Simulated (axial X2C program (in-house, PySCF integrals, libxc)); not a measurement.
## WN⁻: relativistic diatomic calculation

- system: WN⁻, single determinant with M_S = 1 and |Λ| = 0.
- method: HF, spin-free X2C-1e, W dyall-acv3z, N dyall-av3z (cores contracted) (axial X2C program (in-house, PySCF integrals, libxc))

### What the run reported

- outcome: not converged in a step after the SCF shown
- largest ⟨S²⟩ along the curve: 3.59
- hardware: 1 thread of INTEL XEON PLATINUM @ 2.30GHz (Emerald Rapids), 24 GiB of memory available, shared host
- wall time: 7.2 s
- peak memory: 0.78 GiB

### What went wrong

The SCF whose log is shown converged, but a later step did not. The run therefore gave no full result. Hartree–Fock lacks correlation, so it usually binds too weakly. ⟨S²⟩ reaches 3.59 where a pure state of this multiplicity has 2.00, so the determinant is spin-contaminated.

### Input file
```
{"zs": [74, 7], "q": -1, "bas": ["dyall-acv3z", "dyall-av3z"], "levels": ["PBE0", "HF", "TPSSh"], "cc": true, "r0": 1.8, "thr": -1.0, "nmax": 90, "npts": 10, "nst": 2, "ntry": 6}
```

The line is the task of a batch: nuclear charges, charge, bases, the levels to run, a first guess of the distance and further settings. This report covers HF without spin-orbit coupling. The log is that of the reference distance 1.665 Å.

Launched within a batch (the task file carries these settings):
```bash
python <driver script> task.json out
```

### Output
```
spin-free X2C-1e  HF
basis functions 251  fitting functions 1223  grid points 5075
iter        total energy     max residual
   1     -16192.873085269     1.06e+00
   2     -16192.923091660     2.07e-02
   3     -16192.927632419     1.61e-01
   4     -16192.931907687     5.88e-02
   5     -16192.934577776     5.18e-02
   6     -16192.936762531     7.84e-02
   7     -16192.938418759     3.24e-02
   8     -16192.939414515     1.47e-02
   9     -16192.939653114     1.45e-02
  10     -16192.939837850     2.62e-03
  11     -16192.939884652     2.21e-03
  12     -16192.939900214     1.57e-03
  13     -16192.939903324     3.38e-04
  14     -16192.939904583     3.53e-04
  15     -16192.939905104     3.35e-04
  16     -16192.939905320     9.76e-05
  17     -16192.939905384     3.25e-05
  18     -16192.939905398     3.68e-05
  19     -16192.939905402     1.05e-05
  20     -16192.939905404     6.80e-06
  21     -16192.939905404     7.80e-06
  22     -16192.939905405     2.58e-06
converged
one-electron -22572.02887589  Coulomb 6544.82641852  exact exchange -330.37035811  xc functional 0.00000000  nuclear repulsion 164.63291006
correlated 12  virtual 332  natural virtual 89  E(MP2) -0.376459456  MP2 remainder -0.025484398
iter   CCSD correlation   residual
   1     -0.321595188   2.67e-01
   2     -0.344054414   1.55e-01
   3     -0.358087083   8.45e-02
   4     -0.362761749   4.25e-02
   5     -0.364929135   1.88e-02
   6     -0.365347414   6.04e-03
   7     -0.365430921   2.55e-03
   8     -0.365444651   9.25e-04
   9     -0.365436376   3.76e-04
  10     -0.365434971   1.59e-04
  11     -0.365434448   5.93e-05
  12     -0.365434211   2.73e-05
  13     -0.365433653   1.48e-05
  14     -0.365433411   7.85e-06
  15     -0.365432977   4.69e-06
  16     -0.365432806   2.59e-06
  17     -0.365432665   1.29e-06
  18     -0.365432639   5.77e-07
  19     -0.365432624   2.89e-07
(T) -0.024629032667293934  T1 0.1197  D1 0.2820  max T2 0.127
```

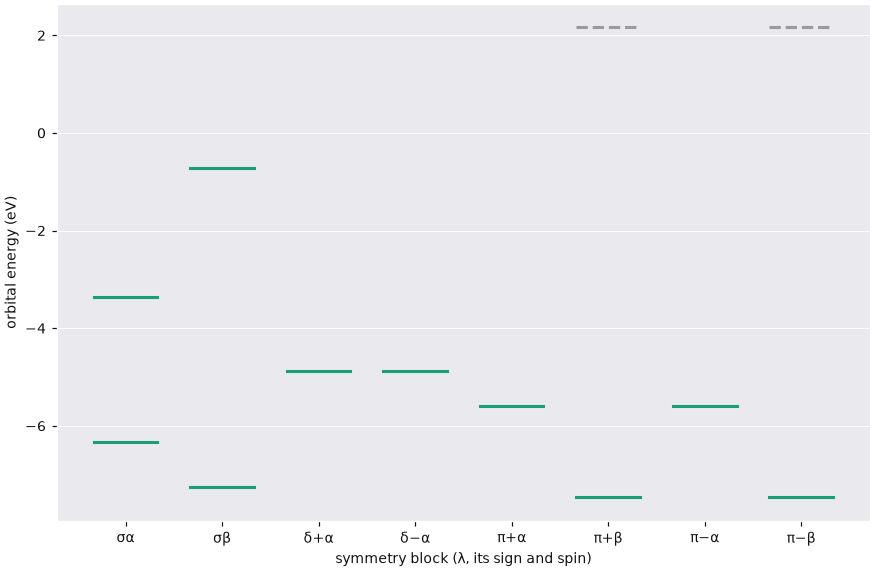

Figure 1. Orbital energies near the frontier at 1.67 Å, filled (solid) and empty (dashed); a label such as π−α means λ = −1 and α spin. The highest filled orbital (σβ; 62 % W s, 26 % W p) lies at −0.72 eV, the lowest empty one (π+β; 100 % W p) at 2.16 eV.
